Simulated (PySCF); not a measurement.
**RuF4⁻ (quartet): changing the method**

What do other methods print for RuF4⁻ (quartet)?

Method: each script names its method and basis; program: PySCF 2.14.0.

2 further runs of the same task are left out: 1 for a known fault of the program, 1 that didn't finish.

## 1. The starting structure

RuF4⁻ (quartet): 5 atoms, charge -1, spin multiplicity 4.

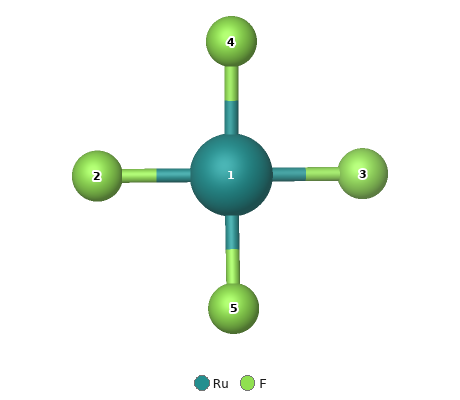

Start geometry, drawn with ruthenium teal, fluorine green; atoms are numbered from 1 in the order of the file.

## 2. Base script

input.py

```python
from pyscf import gto, scf, mp

mol = gto.M(
    atom='Ru 0 0 0; F 1.9246 0.0001 0.1584; F -1.9246 -0.0001 0.1584; F -0.0001 1.9246 -0.1583; F 0.0001 -1.9245 -0.1586',
    basis='def2-svp',
    ecp={'Ru': 'def2-svp'},
    charge=-1,
    spin=3,
    verbose=3,
)
mf = scf.UHF(mol)
mf = mf.newton()
mf.kernel()
mp.MP2(mf, frozen=4).kernel()
mf.dip_moment()
print('orbital energies (hartree):', [e[max(0, n-3):n+3].round(4) for e, n in zip(mf.mo_energy, mol.nelec)])
```

Run with:

```console
$ OMP_NUM_THREADS=1 python input.py
```

What it wrote:

```text
converged SCF energy = -491.679781934123  <S^2> = 3.7646598  2S+1 = 4.0073232
E(UMP2) = -492.751198377187  E_corr = -1.0714164430641
E(SCS-UMP2) = -492.689939205663  E_corr = -1.01015727153968

WARN: System has nonzero charge -1; the dipole moment is origin-dependent.
Location of origin: [0. 0. 0.]

Dipole moment(X, Y, Z, Debye):  0.00000, -0.00055,  0.03805
orbital energies (hartree): [array([-0.3401, -0.3261, -0.2992,  0.2382,  0.2543,  0.2971]), array([-0.3685, -0.3582, -0.2492,  0.2018,  0.2489,  0.2588])]
```

It took 5.9 s on 1 thread of Arm Neoverse N1, shared host; peak memory 0.25 GiB.

Base result: E(SCF) = -491.679782 Eh, E(MP2) − E(SCF) = -1.07142 Eh, ⟨S²⟩ = 3.765.

The dipole of an ion depends on the origin. No search for the lowest state was made; open d or f shells can end in a higher solution. The quartet is typed in the script; nothing here shows that it is the ground state.

## 3. Population analysis

Run 1 changes step after the SCF: mp2 → analyze.

input.py: that of step 2 with these lines changed.

```diff
@@ -1,2 +1,2 @@
-from pyscf import gto, scf, mp
+from pyscf import gto, scf
 
@@ -13,3 +13,3 @@
 mf.kernel()
-mp.MP2(mf, frozen=4).kernel()
+mf.mulliken_pop()
 mf.dip_moment()
```

Run with:

```console
$ OMP_NUM_THREADS=1 python input.py
```

What it wrote:

```text
converged SCF energy = -491.679781934123  <S^2> = 3.7646598  2S+1 = 4.0073232
 ** Mulliken pop       alpha | beta **
pop of  0 Ru 4s       -0.17540 | -0.17407
pop of  0 Ru 5s        0.81542 | 0.82475
pop of  0 Ru 6s        0.37185 | 0.35561
pop of  0 Ru 7s        0.20288 | 0.07756
pop of  0 Ru 8s       -0.01228 | -0.00442
pop of  0 Ru 4px       0.99844 | 0.99872
pop of  0 Ru 4py       1.00051 | 1.00245
pop of  0 Ru 4pz       0.98729 | 0.99567
pop of  0 Ru 5px       0.06804 | 0.05816
pop of  0 Ru 5py       0.06696 | 0.05118
pop of  0 Ru 5pz       0.03855 | 0.02604
pop of  0 Ru 6px       0.01658 | 0.01861
pop of  0 Ru 6py       0.01717 | 0.02001
pop of  0 Ru 6pz       0.02423 | 0.02623
pop of  0 Ru 4dxy      0.97272 | 0.04809
pop of  0 Ru 4dyz      0.95090 | 0.03406
pop of  0 Ru 4dz^2     0.86870 | 0.04368
pop of  0 Ru 4dxz      0.93970 | 0.92651
pop of  0 Ru 4dx2-y2    0.24209 | 0.17617
pop of  0 Ru 5dxy      0.06467 | 0.07470
pop of  0 Ru 5dyz      0.06945 | 0.04882
pop of  0 Ru 5dz^2     0.07138 | 0.00496
pop of  0 Ru 5dxz      0.08211 | 0.09316
pop of  0 Ru 5dx2-y2    0.02227 | 0.01884
pop of  0 Ru 4f-3      0.00362 | 0.00320
pop of  0 Ru 4f-2      0.00003 | 0.00003
pop of  0 Ru 4f-1      0.00120 | 0.00123
pop of  0 Ru 4f+0      0.00056 | 0.00085
pop of  0 Ru 4f+1      0.00120 | 0.00151
pop of  0 Ru 4f+2      0.00122 | 0.00141
pop of  0 Ru 4f+3      0.00412 | 0.00312
pop of  1 F 1s        0.99569 | 0.99569
pop of  1 F 2s        0.54823 | 0.54783
pop of  1 F 3s        0.43708 | 0.43803
pop of  1 F 2px       0.50245 | 0.52472
pop of  1 F 2py       0.58274 | 0.55752
pop of  1 F 2pz       0.57382 | 0.57658
pop of  1 F 3px       0.37845 | 0.38533
pop of  1 F 3py       0.39645 | 0.39782
pop of  1 F 3pz       0.39882 | 0.39886
pop of  1 F 3dxy      0.00031 | 0.00026
pop of  1 F 3dyz      0.00001 | 0.00000
pop of  1 F 3dz^2     0.00018 | 0.00016
pop of  1 F 3dxz      0.00034 | 0.00037
pop of  1 F 3dx2-y2    0.00052 | 0.00048
pop of  2 F 1s        0.99569 | 0.99569
pop of  2 F 2s        0.54823 | 0.54783
pop of  2 F 3s        0.43708 | 0.43803
pop of  2 F 2px       0.50245 | 0.52472
pop of  2 F 2py       0.58274 | 0.55752
pop of  2 F 2pz       0.57382 | 0.57658
pop of  2 F 3px       0.37845 | 0.38533
pop of  2 F 3py       0.39645 | 0.39782
pop of  2 F 3pz       0.39882 | 0.39886
pop of  2 F 3dxy      0.00031 | 0.00026
pop of  2 F 3dyz      0.00001 | 0.00000
pop of  2 F 3dz^2     0.00018 | 0.00016
pop of  2 F 3dxz      0.00034 | 0.00037
pop of  2 F 3dx2-y2    0.00052 | 0.00048
pop of  3 F 1s        0.99571 | 0.99571
pop of  3 F 2s        0.55217 | 0.54775
pop of  3 F 3s        0.43445 | 0.43884
pop of  3 F 2px       0.58872 | 0.56391
pop of  3 F 2py       0.50969 | 0.52328
pop of  3 F 2pz       0.58034 | 0.54615
pop of  3 F 3px       0.39248 | 0.39585
pop of  3 F 3py       0.37736 | 0.38586
pop of  3 F 3pz       0.39449 | 0.39928
pop of  3 F 3dxy      0.00032 | 0.00027
pop of  3 F 3dyz      0.00035 | 0.00031
pop of  3 F 3dz^2     0.00019 | 0.00017
pop of  3 F 3dxz      0.00001 | 0.00001
pop of  3 F 3dx2-y2    0.00054 | 0.00053
pop of  4 F 1s        0.99571 | 0.99571
pop of  4 F 2s        0.55217 | 0.54775
pop of  4 F 3s        0.43445 | 0.43884
pop of  4 F 2px       0.58872 | 0.56390
pop of  4 F 2py       0.50970 | 0.52328
pop of  4 F 2pz       0.58034 | 0.54615
pop of  4 F 3px       0.39247 | 0.39585
pop of  4 F 3py       0.37735 | 0.38586
pop of  4 F 3pz       0.39449 | 0.39928
pop of  4 F 3dxy      0.00032 | 0.00027
pop of  4 F 3dyz      0.00035 | 0.00031
pop of  4 F 3dz^2     0.00019 | 0.00017
pop of  4 F 3dxz      0.00001 | 0.00001
pop of  4 F 3dx2-y2    0.00054 | 0.00053
In total            28.00000 | 25.00000
 ** Mulliken atomic charges   ( Nelec_alpha | Nelec_beta ) **
charge of  0Ru =      1.52694  (     8.71619      5.75687 )
charge of  1F =     -0.63873  (     4.81509      4.82364 )
charge of  2F =     -0.63873  (     4.81509      4.82364 )
charge of  3F =     -0.62474  (     4.82682      4.79793 )
charge of  4F =     -0.62473  (     4.82682      4.79791 )

WARN: System has nonzero charge -1; the dipole moment is origin-dependent.
Location of origin: [0. 0. 0.]

Dipole moment(X, Y, Z, Debye):  0.00000, -0.00055,  0.03805
orbital energies (hartree): [array([-0.3401, -0.3261, -0.2992,  0.2382,  0.2543,  0.2971]), array([-0.3685, -0.3582, -0.2492,  0.2018,  0.2489,  0.2588])]
```

It took 4 s on 1 thread of Arm Neoverse N1, shared host.

Outcome: E(SCF) = -491.679782 Eh (no change), ⟨S²⟩ = 3.765.

## 4. SCF alone

Run 2 changes step after the SCF: mp2 → none.

input.py: that of step 2 with these lines changed.

```diff
@@ -1,2 +1,2 @@
-from pyscf import gto, scf, mp
+from pyscf import gto, scf
 
@@ -13,3 +13,2 @@
 mf.kernel()
-mp.MP2(mf, frozen=4).kernel()
 mf.dip_moment()
```

Run with:

```console
$ OMP_NUM_THREADS=1 python input.py
```

What it wrote:

```text
converged SCF energy = -491.679781934123  <S^2> = 3.7646598  2S+1 = 4.0073232

WARN: System has nonzero charge -1; the dipole moment is origin-dependent.
Location of origin: [0. 0. 0.]

Dipole moment(X, Y, Z, Debye):  0.00000, -0.00055,  0.03805
orbital energies (hartree): [array([-0.3401, -0.3261, -0.2992,  0.2382,  0.2543,  0.2971]), array([-0.3685, -0.3582, -0.2492,  0.2018,  0.2489,  0.2588])]
```

Wall time 4 s (1 thread of Arm Neoverse N1, shared host).

This run: E(SCF) = -491.679782 Eh (no change), ⟨S²⟩ = 3.765.

## 5. Pbe0 (UKS)

Run 3 changes functional: none (Hartree–Fock) → pbe0; SCF type: UHF → UKS; step after the SCF: mp2 → analyze.

input.py: that of step 2 with these lines changed.

```diff
@@ -1,2 +1,2 @@
-from pyscf import gto, scf, mp
+from pyscf import gto, dft
 
@@ -10,6 +10,6 @@
 )
-mf = scf.UHF(mol)
+mf = dft.UKS(mol, xc='pbe0')
 mf = mf.newton()
 mf.kernel()
-mp.MP2(mf, frozen=4).kernel()
+mf.mulliken_pop()
 mf.dip_moment()
```

Run with:

```console
$ OMP_NUM_THREADS=1 python input.py
```

What it wrote:

```text
converged SCF energy = -493.687476045142  <S^2> = 3.7580903  2S+1 = 4.0040431
 ** Mulliken pop       alpha | beta **
pop of  0 Ru 4s       -0.17890 | -0.17547
pop of  0 Ru 5s        0.83741 | 0.83460
pop of  0 Ru 6s        0.35355 | 0.34699
pop of  0 Ru 7s        0.25408 | 0.10092
pop of  0 Ru 8s        0.00182 | -0.00438
pop of  0 Ru 4px       0.99724 | 0.99705
pop of  0 Ru 4py       0.99857 | 0.99869
pop of  0 Ru 4pz       0.98980 | 0.99384
pop of  0 Ru 5px       0.07743 | 0.07143
pop of  0 Ru 5py       0.07578 | 0.06541
pop of  0 Ru 5pz       0.04617 | 0.03651
pop of  0 Ru 6px       0.02756 | 0.03005
pop of  0 Ru 6py       0.02942 | 0.03302
pop of  0 Ru 6pz       0.04200 | 0.04358
pop of  0 Ru 4dxy      0.94117 | 0.13210
pop of  0 Ru 4dyz      0.91756 | 0.10096
pop of  0 Ru 4dz^2     0.81307 | 0.08112
pop of  0 Ru 4dxz      0.90364 | 0.89344
pop of  0 Ru 4dx2-y2    0.32652 | 0.26829
pop of  0 Ru 5dxy      0.10525 | 0.10675
pop of  0 Ru 5dyz      0.10520 | 0.07155
pop of  0 Ru 5dz^2     0.10467 | 0.01096
pop of  0 Ru 5dxz      0.12162 | 0.12997
pop of  0 Ru 5dx2-y2    0.03061 | 0.02869
pop of  0 Ru 4f-3      0.00324 | 0.00309
pop of  0 Ru 4f-2      0.00003 | 0.00003
pop of  0 Ru 4f-1      0.00113 | 0.00114
pop of  0 Ru 4f+0      0.00061 | 0.00070
pop of  0 Ru 4f+1      0.00111 | 0.00114
pop of  0 Ru 4f+2      0.00134 | 0.00131
pop of  0 Ru 4f+3      0.00337 | 0.00303
pop of  1 F 1s        0.99498 | 0.99497
pop of  1 F 2s        0.55693 | 0.55499
pop of  1 F 3s        0.42163 | 0.42357
pop of  1 F 2px       0.50328 | 0.51692
pop of  1 F 2py       0.59046 | 0.54339
pop of  1 F 2pz       0.58035 | 0.58109
pop of  1 F 3px       0.34503 | 0.35269
pop of  1 F 3py       0.38035 | 0.37074
pop of  1 F 3pz       0.38137 | 0.38261
pop of  1 F 3dxy      0.00036 | 0.00027
pop of  1 F 3dyz      0.00001 | 0.00001
pop of  1 F 3dz^2     0.00018 | 0.00016
pop of  1 F 3dxz      0.00039 | 0.00042
pop of  1 F 3dx2-y2    0.00047 | 0.00046
pop of  2 F 1s        0.99498 | 0.99497
pop of  2 F 2s        0.55693 | 0.55499
pop of  2 F 3s        0.42163 | 0.42357
pop of  2 F 2px       0.50328 | 0.51692
pop of  2 F 2py       0.59046 | 0.54339
pop of  2 F 2pz       0.58035 | 0.58109
pop of  2 F 3px       0.34503 | 0.35269
pop of  2 F 3py       0.38035 | 0.37074
pop of  2 F 3pz       0.38137 | 0.38261
pop of  2 F 3dxy      0.00036 | 0.00027
pop of  2 F 3dyz      0.00001 | 0.00001
pop of  2 F 3dz^2     0.00018 | 0.00016
pop of  2 F 3dxz      0.00039 | 0.00042
pop of  2 F 3dx2-y2    0.00047 | 0.00046
pop of  3 F 1s        0.99500 | 0.99500
pop of  3 F 2s        0.56123 | 0.55639
pop of  3 F 3s        0.41911 | 0.42400
pop of  3 F 2px       0.59751 | 0.55957
pop of  3 F 2py       0.51384 | 0.51629
pop of  3 F 2pz       0.59037 | 0.52936
pop of  3 F 3px       0.37681 | 0.37231
pop of  3 F 3py       0.34598 | 0.35226
pop of  3 F 3pz       0.37685 | 0.36803
pop of  3 F 3dxy      0.00038 | 0.00027
pop of  3 F 3dyz      0.00039 | 0.00030
pop of  3 F 3dz^2     0.00019 | 0.00016
pop of  3 F 3dxz      0.00002 | 0.00002
pop of  3 F 3dx2-y2    0.00050 | 0.00050
pop of  4 F 1s        0.99500 | 0.99500
pop of  4 F 2s        0.56123 | 0.55639
pop of  4 F 3s        0.41911 | 0.42400
pop of  4 F 2px       0.59752 | 0.55956
pop of  4 F 2py       0.51385 | 0.51629
pop of  4 F 2pz       0.59037 | 0.52935
pop of  4 F 3px       0.37681 | 0.37231
pop of  4 F 3py       0.34598 | 0.35225
pop of  4 F 3pz       0.37684 | 0.36803
pop of  4 F 3dxy      0.00038 | 0.00027
pop of  4 F 3dyz      0.00039 | 0.00030
pop of  4 F 3dz^2     0.00019 | 0.00016
pop of  4 F 3dxz      0.00002 | 0.00002
pop of  4 F 3dx2-y2    0.00050 | 0.00050
In total            28.00000 | 25.00000
 ** Mulliken atomic charges   ( Nelec_alpha | Nelec_beta ) **
charge of  0Ru =      0.86142  (     8.93207      6.20651 )
charge of  1F =     -0.47809  (     4.75579      4.72229 )
charge of  2F =     -0.47809  (     4.75579      4.72229 )
charge of  3F =     -0.45263  (     4.77817      4.67446 )
charge of  4F =     -0.45262  (     4.77818      4.67444 )

WARN: System has nonzero charge -1; the dipole moment is origin-dependent.
Location of origin: [0. 0. 0.]

Dipole moment(X, Y, Z, Debye):  0.00000, -0.00050,  0.01463
orbital energies (hartree): [array([-0.1228, -0.0949, -0.079 ,  0.1476,  0.18  ,  0.1838]), array([-0.165 , -0.1555, -0.0446,  0.058 ,  0.0728,  0.0948])]
```

It took 35 s on 1 thread of Arm Neoverse N1, shared host; peak memory 0.48 GiB.

Result: E(SCF) = -493.687476 Eh, ⟨S²⟩ = 3.758.

## 6. All runs together

| run | E(SCF) (hartree) | from base (eV) | after the SCF |
| --- | --- | --- | --- |
| base | -491.679782 | 0 | MP2 correlation -29.155 eV, core frozen |
| population analysis | -491.679782 | 0.0000 | n/a |
| SCF alone | -491.679782 | 0.0000 | n/a |
| pbe0 (UKS) | -493.687476 | not comparable | n/a |

Wall time on 1 thread of Arm Neoverse N1, shared host, start-up included: base 5.9 s; population analysis 4 s; SCF alone 4 s; pbe0 (UKS) 35 s.

**Reading.** Total energies of different functionals can't be compared with each other; differences within one functional can. The dearest run is “pbe0 (UKS)”, at 35 s against 5.9 s.
